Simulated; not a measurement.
# Simulated STM of Cl-GeGe-Cl chair, 3 layers, AA

What would an STM show on Cl-GeGe-Cl chair, 3 layers, AA at several biases?

Main program and level: unnamed code; plane-wave DFT, r2SCAN-D4, built-in PAW, in the first sound run; inputs show where later runs differ.

### 1. Set-up

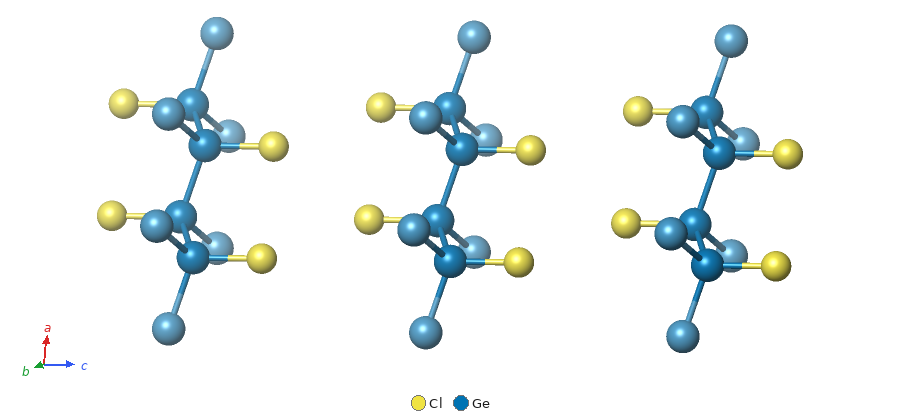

Start, viewed from the side, with the c axis across the page; chlorine yellow, germanium blue. 2×1×1 cells are drawn. Some periodic images of atoms are drawn too.

The cell holds 12 atoms: 6 Cl and 6 Ge. Cell: a = 3.960 Å, b = 3.960 Å, c = 74.820 Å, α = 90.0°, β = 90.0°, γ = 120.0°. Vacuum lies along c.

### 2. Relaxing the slab

The starting cell is a guess, so the in-plane lattice and the atoms are relaxed first, with the slab cut off from its images along the normal.

input.yaml

```yaml
crystal:
  lattice:
    - [3.96, 0.0, 0.0]
    - [-1.98, 3.429460599, 0.0]
    - [0.0, 0.0, 74.8200000003]
  atoms:
    - { symbol: Cl, position: [0.6666666667, 0.3333333333, 0.3535151029] }
    - { symbol: Ge, position: [0.6666666667, 0.3333333333, 0.3831863138] }
    - { symbol: Ge, position: [0.3333333333, 0.6666666667, 0.3938786421] }
    - { symbol: Cl, position: [0.3333333333, 0.6666666667, 0.423549853] }
    - { symbol: Cl, position: [0.6666666667, 0.3333333333, 0.464982625] }
    - { symbol: Ge, position: [0.6666666667, 0.3333333333, 0.4946538359] }
    - { symbol: Ge, position: [0.3333333333, 0.6666666667, 0.5053461641] }
    - { symbol: Cl, position: [0.3333333333, 0.6666666667, 0.535017375] }
    - { symbol: Cl, position: [0.6666666667, 0.3333333333, 0.576450147] }
    - { symbol: Ge, position: [0.6666666667, 0.3333333333, 0.6061213579] }
    - { symbol: Ge, position: [0.3333333333, 0.6666666667, 0.6168136862] }
    - { symbol: Cl, position: [0.3333333333, 0.6666666667, 0.6464848971] }
  periodic: [true, true, false]
kpoints:
  mp_grid: { grid: [8, 8, 1] }
hamiltonian:
  xc: r2scan
  dispersion: d4
scf:
  occupations: { method: fermi_dirac, width: 0.05 }
  convergence: { dr2_threshold: 1.0e-09 }
relax:
  f_tol: 0.015
  max_steps: 90
  cell: {}
output:
  write_potential: true
  write_density: true
  volumetric_format: npy
```

The run is started by

```sh
> dft run input.yaml --threads 4 --pin off --max-ram 12288MiB --backend cpu --events-out ev --progress --plain --runs-dir out
```

Numbers of over 12 decimals in the logs are rounded to 6 here.

The log of the run:

```text
Warning: relax.cell: scf.convergence.dr2_threshold = 1e-9 eV is looser than the 1.17775642098e-10 eV advised for a relaxation that steers and ends on the stress (1e-10 eV for each atom of the cell: 12, times the square of relax.cell.stress_2d_tol = 0.05 N/m over 31.9 Å (the atoms' height at the walk's start and 5 Å past either face), 1.566e-2 GPa, over a crystal's default 0.05). What an SCF threshold leaves in a stress goes as its square root, and in the free energy as the threshold itself, and one threshold admits the most on a small cell: [figures from the program's tests cut] Set scf.convergence.dr2_threshold to 1.17775642098e-10 eV or tighter. [rest of the remark cut]
Engine: dft, aarch64-unknown-linux-gnu
Pseudopotentials: kind: paw
Pseudopotential: Cl, paw, valence charge 7, recommended cutoff 500 eV (meta_gga), Cl.paw
Pseudopotential: Ge, paw, valence charge 14, recommended cutoff 500 eV (meta_gga), Ge.paw
Functional definition: r2SCAN
  parameter k0 = 0.174
  parameter k1 = 0.065
  parameter a1 = 4.9479
  exchange = r2scan_x(k0 = k0, k1 = k1, a1 = a1)
  correlation = r2scan_c
Crystal: 12 atoms, lattice volume = 1016.105 Å³
Basis set: ecut = 500 eV, 25767 PW (Γ), exchange–correlation on 120×120×2304 points (64 copies of the dense FFT grid, shifted against one another)
Bands: 76, of which v1, the nominal top of the filled ones, is band 63 counted from 1 (62 counted from 0)
Symmetry: 12 space group operations
Space group: P-3m1 (ITA 164), of the structure as read, at distance tolerance 1.0e-4 Å
k-points: 10 of 64
Non-local potential: Cl, projectors of the file, l = 0: 2, l = 1: 2, l = 2: 2
Non-local potential: Ge, projectors of the file, l = 0: 2, l = 1: 2, l = 2: 3, l = 3: 1
PAW form: soft (Blöchl's): semilocal exchange-correlation on the pseudo side does not see the compensation charge
PAW frozen core: Cl, regenerated for the run's functional (the file was generated under x = pbe(κ = 0.804, μ = 0.219515), c = pbe(β = 0.066725))
PAW frozen core: Ge, regenerated for the run's functional (the file was generated under x = pbe(κ = 0.804, μ = 0.219515), c = pbe(β = 0.066725))
PAW one-centre angular grid: Cl, 302 points (default); XC on 160 Gauss nodes
PAW one-centre angular grid: Ge, 590 points (default); XC on 160 Gauss nodes
Initial density: superposition of atomic densities (neutral atoms: chi_scale 0, normalization atom), corrected by the library's trained network
Initial wavefunctions: pseudopotential atomic-orbital guess
Functional: x = r2scan, c = r2scan; τ floored in thin density (d = 2e-4 eV/Å³)
SCF iter   1: F=—  HF=-32326.568772 eV  |F-HF|=—  |Δ(HF+E_count)|=         —  Δρ=3.74e-3  dr2=1.23e-1  dr2_τ=7.43e-2  ethr=1.77e-3  ⟨swp⟩=11.0  Hψ=3852  notcnv=0  defer=9
preconditioner: auto → Resta (q_TF=auto, 1.927 Å⁻¹)  ε∞=1.8  [insulator: Δε(μ)=1.200 eV  Ē_g=10.577 eV  σ=0.050 eV  W_gap=1.00  n_scr=134 (ndim 8)  ℏωp=9.5 eV  f_vac=0.671  D(μ)=0.00/eV (n_scr^D=0)  ε∞_Penn≈1.8  vacuum switching on, ρ_ref=8.1e-3 e/Å³]
SCF iter   2: F=—  HF=-32326.622007 eV  |F-HF|=—  |Δ(HF+E_count)|=   5.32e-2  Δρ=1.50e-3  dr2=2.85e-2  dr2_τ=2.25e-3  ethr=9.76e-5  ⟨swp⟩=3.7  Hψ=1830  notcnv=0  defer=46
SCF iter   3: F=—  HF=-32326.618647 eV  |F-HF|=—  |Δ(HF+E_count)|=   3.36e-3  Δρ=9.00e-4  dr2=5.36e-3  dr2_τ=1.37e-4  ethr=2.26e-5  ⟨swp⟩=3.3  Hψ=1635  notcnv=0  defer=46
SCF iter   4: F=—  HF=-32326.620409 eV  |F-HF|=—  |Δ(HF+E_count)|=   1.76e-3  Δρ=4.32e-4  dr2=6.33e-3  dr2_τ=1.25e-4  ethr=4.26e-6  ⟨swp⟩=3.1  Hψ=1463  notcnv=0  defer=46
SCF iter   5: F=—  HF=-32326.619656 eV  |F-HF|=—  |Δ(HF+E_count)|=   7.53e-4  Δρ=9.63e-5  dr2=8.65e-5  dr2_τ=7.76e-6  ethr=4.26e-6  ⟨swp⟩=2.5  Hψ=855  notcnv=0  defer=46
SCF iter   6: F=—  HF=-32326.619682 eV  |F-HF|=—  |Δ(HF+E_count)|=   2.62e-5  Δρ=2.79e-5  dr2=7.99e-6  dr2_τ=5.31e-7  ethr=6.86e-8  ⟨swp⟩=3.2  Hψ=1590  notcnv=0  defer=46
SCF iter   7: F=—  HF=-32326.620139 eV  |F-HF|=—  |Δ(HF+E_count)|=   4.57e-4  Δρ=1.07e-5  dr2=1.15e-6  dr2_τ=5.58e-8  ethr=6.34e-9  ⟨swp⟩=3.2  Hψ=1420  notcnv=0  defer=46
SCF iter   8: F=—  HF=-32326.620142 eV  |F-HF|=—  |Δ(HF+E_count)|=   2.40e-6  Δρ=2.05e-6  dr2=3.90e-8  dr2_τ=1.65e-9  ethr=9.14e-10  ⟨swp⟩=2.6  Hψ=1172  notcnv=0  defer=46
SCF iter   9: F=—  HF=-32326.620142 eV  |F-HF|=—  |Δ(HF+E_count)|=   1.36e-7  Δρ=5.43e-7  dr2=6.82e-9  dr2_τ=2.87e-10  ethr=3.10e-11  ⟨swp⟩=3.0  Hψ=1552  notcnv=0  defer=46
SCF iter  10: F=-32326.620142 eV  HF=-32326.620142 eV  |F-HF|=2.51e-9  |Δ(HF+E_count)|=  1.82e-11  Δρ=1.35e-7  dr2=1.97e-10  dr2_τ=1.21e-11  ethr=1.00e-12  ⟨swp⟩=8.5  Hψ=5874  notcnv=0
SCF 1 converged in 10 iterations: F = -32326.620142 eV  dr2 = 1.97e-10
  greatest PAW one-centre occupation: 0.998 electrons in one spin orbital (limit 2), on the Ge atom at site 10 (counted from 0), in its partial waves of l = 2
relax step   1: F+E_penalty+E_count = -32326.62014174 eV  Δ(F+E_penalty+E_count) = +0.000e0 eV  max|allowed force component| = 1.037e0 eV/Å  Δτ_max = 0.0000 Å  P = +5.811 N/m  Ω = 1016.105 Å³  fix = [c, alpha, beta]  reactions: c +0.000 N/m  (10 SCF iters, accepted)
Crystal: 12 atoms, lattice volume = 1081.204 Å³
Basis set: ecut = 500 eV, 27615 PW (Γ), exchange–correlation on 120×120×2304 points (64 copies of the dense FFT grid, shifted against one another)
Initial density: handed on by an earlier stage of this run
Initial wavefunctions: those handed on with the density
iter 1 solved again at ethr=2.67e-4 eV; its pass at ethr=3.10e-3 eV (dr2=3.36e-1 eV) is discarded
SCF iter   1: F=—  HF=-32325.447434 eV  |F-HF|=—  |Δ(HF+E_count)|=         —  Δρ=6.87e-3  dr2=3.46e-1  dr2_τ=1.93e0  ethr=2.67e-4  ⟨swp⟩=4.4  Hψ=4607  notcnv=0  defer=1
preconditioner: auto → LDOS  [insulator: Δε(μ)=0.424 eV  Ē_g=10.833 eV  σ=0.050 eV  W_gap=0.97  n_scr=146 (ndim 8)  ℏωp=9.2 eV  f_vac=0.686  D(μ)=0.07/eV (n_scr^D=2)  ε∞_Penn≈1.7  β→1.0]
SCF iter   2: F=—  HF=-32327.074495 eV  |F-HF|=—  |Δ(HF+E_count)|=    1.63e0  Δρ=4.36e-3  dr2=3.57e-1  dr2_τ=1.55e-2  ethr=2.67e-4  ⟨swp⟩=5.3  Hψ=1728  notcnv=0  defer=12
preconditioner: auto → Resta (q_TF=auto, 1.907 Å⁻¹)  ε∞=1.7  [insulator: Δε(μ)=0.459 eV  Ē_g=10.736 eV  σ=0.050 eV  W_gap=0.98  n_scr=146 (ndim 8)  ℏωp=9.2 eV  f_vac=0.684  D(μ)=0.04/eV (n_scr^D=0)  ε∞_Penn≈1.7  vacuum switching on, ρ_ref=8.4e-3 e/Å³  β→0.5]
SCF iter   3: F=—  HF=-32326.950048 eV  |F-HF|=—  |Δ(HF+E_count)|=   1.24e-1  Δρ=1.79e-3  dr2=2.08e-2  dr2_τ=5.62e-4  ethr=2.67e-4  ⟨swp⟩=3.5  Hψ=1267  notcnv=0  defer=46
SCF iter   4: F=—  HF=-32326.953116 eV  |F-HF|=—  |Δ(HF+E_count)|=   3.07e-3  Δρ=5.52e-4  dr2=1.02e-2  dr2_τ=5.66e-4  ethr=1.65e-5  ⟨swp⟩=3.0  Hψ=1387  notcnv=0  defer=46
[...]
relax step   8: F+E_penalty+E_count = -32327.09080509 eV  Δ(F+E_penalty+E_count) = -6.571e-6 eV  max|allowed force component| = 2.321e-3 eV/Å  Δτ_max = 0.0014 Å  P = +0.007 N/m  Ω = 1084.583 Å³  energy of the carried Pulay correction = -4.213e-5 eV  fix = [c, alpha, beta]  reactions: c +0.000 N/m  (7 SCF iters, accepted)
iter 1 solved again at ethr=2.02e-7 eV; its pass at ethr=3.10e-3 eV (dr2=2.54e-4 eV) is discarded
SCF iter   1: F=—  HF=-32327.090292 eV  |F-HF|=—  |Δ(HF+E_count)|=         —  Δρ=5.84e-6  dr2=1.23e-8  dr2_τ=2.76e-9  ethr=2.02e-7  ⟨swp⟩=5.1  Hψ=6787  notcnv=0
eigensolver tolerance schedule: the retry pair's looser diagonalisation over-reported the residual by 20742.54 of it (diagonalisation noise at an unbounded share of the residual, at the tolerance the schedule requests for it); recorded, not acted on — ethr = c·dr2/N_el stays at c = 1.0e-1
preconditioner: auto → Resta (q_TF=auto, 1.906 Å⁻¹)  ε∞=1.7  [insulator: Δε(μ)=0.629 eV  Ē_g=10.773 eV  σ=0.050 eV  W_gap=1.00  n_scr=146 (ndim 8)  ℏωp=9.2 eV  f_vac=0.688  D(μ)=0.01/eV (n_scr^D=0)  ε∞_Penn≈1.7  vacuum switching on, ρ_ref=8.4e-3 e/Å³]
SCF iter   2: F=—  HF=-32327.090821 eV  |F-HF|=—  |Δ(HF+E_count)|=   5.29e-4  Δρ=2.97e-6  dr2=6.85e-9  dr2_τ=1.58e-8  ethr=9.73e-12  ⟨swp⟩=5.3  Hψ=2933  notcnv=0
SCF iter   3: F=—  HF=-32327.090835 eV  |F-HF|=—  |Δ(HF+E_count)|=   1.43e-5  Δρ=1.97e-6  dr2=1.32e-9  dr2_τ=6.63e-9  ethr=5.44e-12  ⟨swp⟩=3.0  Hψ=1583  notcnv=0
iter 4 met the thresholds in force, and the SCF goes on: an eigenvalue changes by 2.03 meV, over its tolerance of 1.02 meV (output.eigenvalues, Limitations)
SCF iter   4: F=-32327.090856 eV  HF=-32327.090856 eV  |F-HF|=2.83e-7  |Δ(HF+E_count)|=   2.04e-5  Δρ=1.86e-7  dr2=1.41e-10  dr2_τ=7.50e-11  ethr=1.00e-12  ⟨swp⟩=19.5  Hψ=6037  notcnv=0
iter 5 met the thresholds in force, and the SCF goes on: an eigenvalue changes by 1.55 meV, over its tolerance of 1.05 meV (output.eigenvalues, Limitations)
SCF iter   5: F=-32327.090856 eV  HF=-32327.090856 eV  |F-HF|=2.43e-8  |Δ(HF+E_count)|=   2.59e-7  Δρ=6.49e-8  dr2=5.46e-11  dr2_τ=5.17e-12  ethr=1.00e-12  ⟨swp⟩=6.6  Hψ=4174  notcnv=0
Mixer restart at iter 5: flushing history
SCF iter   6: F=-32327.090856 eV  HF=-32327.090856 eV  |F-HF|=5.93e-10  |Δ(HF+E_count)|=   2.27e-8  Δρ=8.19e-8  dr2=4.11e-10  dr2_τ=5.29e-12  ethr=1.00e-12  ⟨swp⟩=7.4  Hψ=4343  notcnv=0
SCF 9 converged in 6 iterations: F = -32327.090856 eV  dr2 = 4.11e-10
relax step   9: F+E_penalty+E_count = -32327.09085605 eV  Δ(F+E_penalty+E_count) = -5.095e-5 eV  max|allowed force component| = 2.313e-3 eV/Å  Δτ_max = 0.0000 Å  P = +0.007 N/m  Ω = 1084.583 Å³  fix = [c, alpha, beta]  reactions: c +0.000 N/m  stress off target by 7.16e-3 N/m on what of the cell is left free  SCF on the basis re-selected at this cell (its energy is not comparable with the rows above)  (6 SCF iters)
basis re-selected at this cell: Δ(F+E_penalty+E_count) = -5.095e-5 eV, ΔP = +0.000 N/m vs the last step (what re-selecting the basis moved, of the pressure what is left beyond the Pulay correction that the steps carried, after the strain that the cell walked since its last selection, with what the two solves' SCF thresholds leave and, on support functions, any second-order correction that the steps lacked; it is no m [...]
WARN: The output density's exchange-correlation potential varies sharply where the density is thin. Do not read a vacuum level from v_tot or v_xc, or from such a field of the output density. On a cell that repeats whose density bears no net charge and no dipole along the vacuum's axis use v_es (v_loc + v_h of the components); under efield.dipole_correction with no amplitude use v_es + v_field, which holds any externa [...]
SCF converged after 6 iterations
an eigenvalue changed by more than its tolerance at an iteration that met the thresholds in force, so the SCF went on 2 times, its first undamped step at iteration 5: the last check found none over its tolerance
Free energy (F): -32327.090856 eV
Harris-Foulkes:  -32327.090856 eV  (|F-HF|=5.93e-10)
Internal energy: -32327.090705 eV  (E = F + TS)
E sigma→0 (E₀):  -32327.090781 eV
Entropy (-TS):   -0.000151 eV (-0.013 meV/atom)
Fermi energy:    -5.993266 eV
--- Per-component energies (eV) ---
  E_band       = -2726.270712
  E_kinetic    = 1624.457965
  E_local      = -1124595.178966  (includes V_loc(G=0)·N_el)
  E_nonlocal   = 2692.507150
  E_hartree    = 560310.858630
  E_xc         = -1034.163758
  E_vxc        = -1210.248896  (∫ρ·V_xc dr)
  E_paw        = -16204.474223  (= ΣΔE_a)
  E_vpaw       = -1926.277526  (= ΣTr[D̂ρ^β])
  E_aug_tail   = 0.000329  (compensation charges beyond the density's cutoff)
  E_vtau       = 66.766391  (kinetic-family band-sum trace: ∫τ·v_τ [+ j·A + Jᵃ·Aᵃ] dr)
  E_ewald      = 544887.114168
  E_disp       = -0.878965  (pairwise vdW)
  E_core_change = -7.333035  (= ΣΔE_core)
  E_smearing   = -0.000151  (= −TS)
  E_closure    = 0.000000  (closes the sum)
  Σ components = -32327.090856   (vs F -32327.090856, Δ=0.00e0)
--- Forces (eV/Å), atoms counted from 1 ---
  atom   1  Cl    -0.00000000    -0.00000000    -0.00139862
  atom   2  Ge     0.00000000     0.00000000     0.00066235
  atom   3  Ge     0.00000000    -0.00000000    -0.00142249
  atom   4  Cl     0.00000000     0.00000000     0.00231317
  atom   5  Cl    -0.00000000    -0.00000000    -0.00209234
  atom   6  Ge    -0.00000000     0.00000000     0.00105988
  atom   7  Ge     0.00000000    -0.00000000    -0.00105988
  atom   8  Cl     0.00000000     0.00000000     0.00209234
  atom   9  Cl    -0.00000000    -0.00000000    -0.00231317
  atom  10  Ge    -0.00000000     0.00000000     0.00142249
  atom  11  Ge     0.00000000    -0.00000000    -0.00066235
  atom  12  Cl     0.00000000     0.00000000     0.00139862
  max |Σ_I F_I| component: 1.91e-17 eV/Å
--- 2D stress c σ (N/m, compression-positive) ---
        0.007160      -0.000000      -0.000000
        0.000000       0.007160       0.000000
       -0.000000       0.000000       0.000000
  P = ½ c Tr σ = 0.0072 N/m
--- Band table (eV; the first three rows and the last of 10) ---
  k-point 0: bands = [... 59 lower, -6.3381, -6.3381, -6.3183, -6.3183, -5.6893, -5.6844, -5.6839, -4.1532, ... 9 higher]
  k-point 1: bands = [... 59 lower, -7.5225, -6.6067, -6.5733, -6.5463, -4.4331, -4.4262, -4.4228, -3.9276, ... 9 higher]
  k-point 2: bands = [... 59 lower, -8.3334, -7.0269, -6.9756, -6.9317, -4.2137, -4.1872, -4.1703, -3.5263, ... 9 higher]
  k-point 9: bands = [... 59 lower, -8.8145, -8.2636, -8.1417, -8.0349, -2.5067, -2.3849, -2.2645, -2.0893, ... 9 higher]
  the weakly bound empty levels are not read free of the cell's end (no_gap_told)
--- Relaxed structure (7 steps of the walk, 7 accepted, 2 SCFs on fresh bases) ---
  F+E_penalty+E_count = -32327.09085605 eV   max|allowed force component| = 2.313e-3 eV/Å   (the final SCF, on the basis selected at the relaxed cell)
  cell:  # Å, volume = 1084.5832 Å³
    - [4.091262, 0.0, 0]
    - [-2.045631, 3.543137, 0]
    - [0, 0, 74.8200000003]
  atoms:
    - { symbol: Cl, position: [0.666667, 0.333333, 0.362012] }
    - { symbol: Ge, position: [0.666667, 0.333333, 0.390873] }
    - { symbol: Ge, position: [0.333333, 0.666667, 0.400113] }
    - { symbol: Cl, position: [0.333333, 0.666667, 0.428981] }
    - { symbol: Cl, position: [0.666667, 0.333333, 0.466517] }
    - { symbol: Ge, position: [0.666667, 0.333333, 0.495384] }
    - { symbol: Ge, position: [0.333333, 0.666667, 0.504616] }
    - { symbol: Cl, position: [0.333333, 0.666667, 0.533483] }
    - { symbol: Cl, position: [0.666667, 0.333333, 0.571019] }
    - { symbol: Ge, position: [0.666667, 0.333333, 0.599887] }
    - { symbol: Ge, position: [0.333333, 0.666667, 0.609127] }
    - { symbol: Cl, position: [0.333333, 0.666667, 0.637988] }
```

Wall time 5.3 min (4 threads of Arm Neoverse V2, shared host); peak memory 4.5 GiB.

Relaxation path:

| step | energy less that of the first step (eV) | largest force component (eV/Å) | volume (Å³) |
| --- | --- | --- | --- |
| 1 | 0.0000 | 1.0371 | 1016.11 |
| 2 | -0.3320 | 0.5303 | 1081.20 |
| 3 | -0.4393 | 0.1123 | 1090.01 |
| 4 | -0.4558 | 0.0551 | 1087.20 |
| 5 | -0.4663 | 0.0369 | 1083.15 |
| 6 | -0.4665 | 0.0149 | 1083.80 |
| 7* | -0.4707 | 0.0148 | 1083.80 |
| 8 | -0.4707 | 0.0023 | 1084.58 |
| 9* | -0.4707 | 0.0023 | 1084.58 |

Relaxation steps marked * repeat the geometry before them on a plane-wave basis chosen anew for their cell, so energy and pressure can jump there.

Forces are held to the 12 operations that the run works with; a distortion that breaks them can't arise in this run.

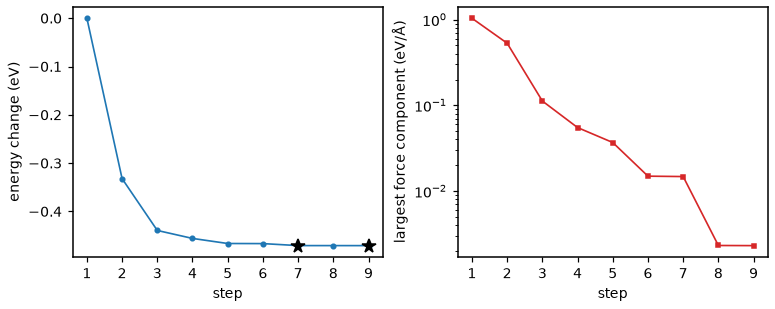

Energy and largest force along the relaxation. Stars mark steps on a basis chosen anew.

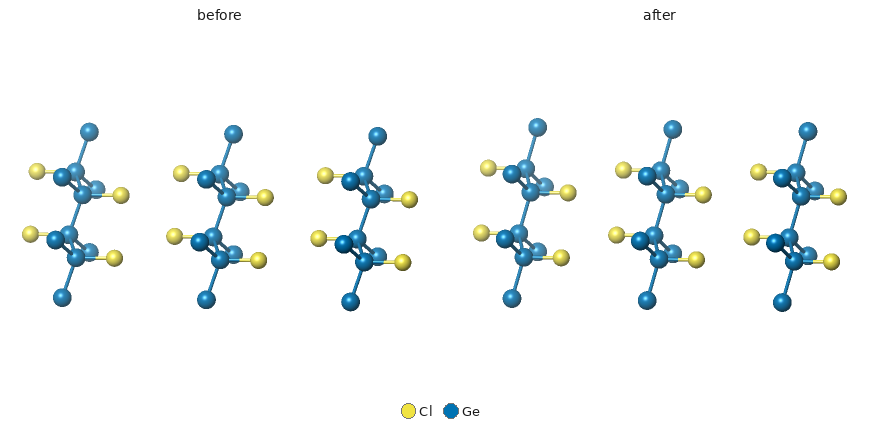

Before and after, at one scale.

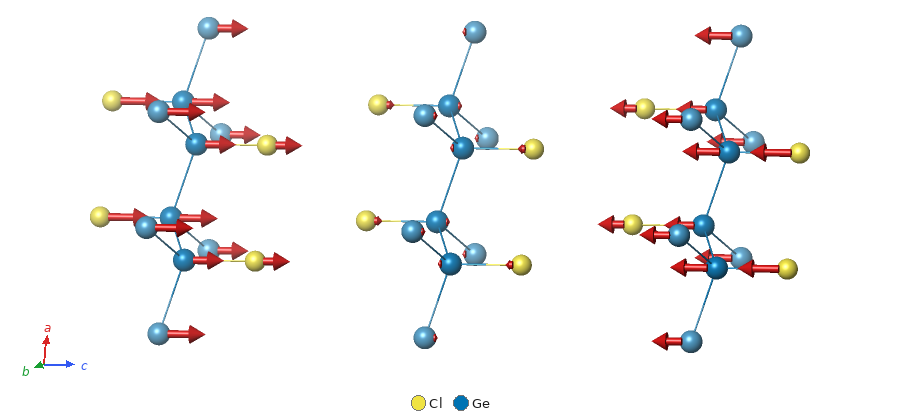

Displacements in the relaxation, exaggerated, measured against the changing cell; the longest in the cell stands for 0.64 Å. 2×1×1 cells are drawn. Some periodic images of atoms are drawn too.

| cell as run | before | after | change |
| --- | --- | --- | --- |
| a (Å) | 3.960 | 4.091 | +3.3 % |
| b (Å) | 3.960 | 4.091 | +3.3 % |

The atoms that moved most (Å, along periodic axes as changes of fractional coordinates times the final cell, across vacuum about the mean position):

| atom | dx | dy | dz | length |
| --- | --- | --- | --- | --- |
| Cl12 | 0.000 | 0.000 | -0.636 | 0.636 |
| Cl1 | 0.000 | 0.000 | 0.636 | 0.636 |
| Ge11 | 0.000 | 0.000 | -0.575 | 0.575 |
| Ge2 | 0.000 | 0.000 | 0.575 | 0.575 |
| Ge3 | 0.000 | 0.000 | 0.466 | 0.466 |
| Ge10 | 0.000 | 0.000 | -0.466 | 0.466 |
| Cl9 | 0.000 | 0.000 | -0.406 | 0.406 |
| Cl4 | 0.000 | 0.000 | 0.406 | 0.406 |

This step gave:

```
energy at zero smearing : -32327.0908 eV
```

The lattice constant a goes from 3.960 to 4.091 Å.

[end of part 1 of 3]

[Logs are printed without paths, hosts, clocks, repeated set-up lines and the standing remarks that a program may print on its own settings, such as how far it seeks lower states.]

[Hosts, paths, dates, database ids (printed as entryN), source tags and the programs' standing remarks are cut or masked in the printed files.]
